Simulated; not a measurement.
# Is the response still linear at 0.35 V/Å? 1T-CdBr2 monolayer

The dipole of a slab grows in proportion to a weak field along its normal. Does the weak-field slope carry to a strong field?

**Method.** Plane waves with PAW datasets (the program's set soft_2), PBE-D3(BJ); atoms held at their relaxed places, 18 Å of vacuum, dipole correction, cell area 13.82 Å², 12×12 k-points, smearing 0.05 eV. Without field the slab has a gap of 3.30 eV.

| run | field (V/Å) | dipole (e·Å) |
| --- | --- | --- |
| run 1 | −0.10 | −0.03550 |
| run 2 | 0.00 | 0.00000 |
| run 3 | 0.10 | 0.03550 |
| run 4 | 0.35 | ? |

**Question.** What value belongs in the row marked “?”, and how far can the other rows tell?

A least-squares line through the 3 rows shown has slope 0.355000 and intercept 0.000000; no row lies more than 0.00001 e·Å off it. A perfect conductor with that slope would be 180.95 × 0.35500 / 13.82 = 4.65 Å thick. At 0.35 it gives 0.355000 × 0.35 + 0.000000 = 0.12425 e·Å, beyond the rows fitted. Rounding and scatter of the rows alone allow about ±0.00002 e·Å there.

The run itself gives 0.12429 e·Å: a miss of +0.00004 e·Å. That is under 1 % of the induced dipole, so the response is still linear.

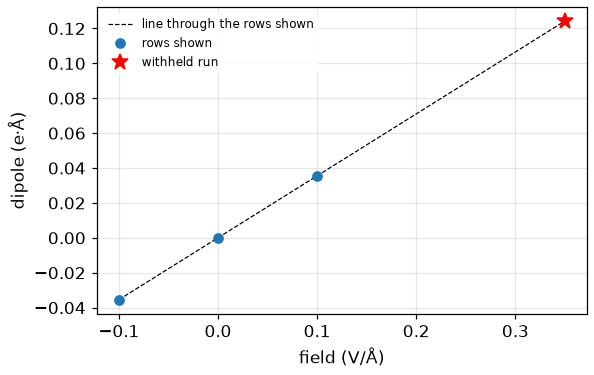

The fit and the withheld run.

**Limits.** Ions are held, so this is the electronic response. Of the series that stay linear within 1 %, this collection keeps about one in seven, and it keeps all that bend.

Wall times in the study that this comes from, which may hold more runs than are used here (CdBr2, 3 atoms, k-mesh 12×12×1, cutoff 420 eV), all on 4 threads of Arm Neoverse V1, shared host:

| run | level | runs | wall time |
| --- | --- | --- | --- |
| cell relaxation | PBE-D3(BJ) | 1 | 24 s |
| SCF, bands and DOS | PBE-D3(BJ) | 2 | 11 s each |
| SCF and bands | PBE-D3(BJ) | 4 | 6.3 to 6.6 s each |
| SCF and bands | PBE, spin-orbit | 2 | 33 s each |
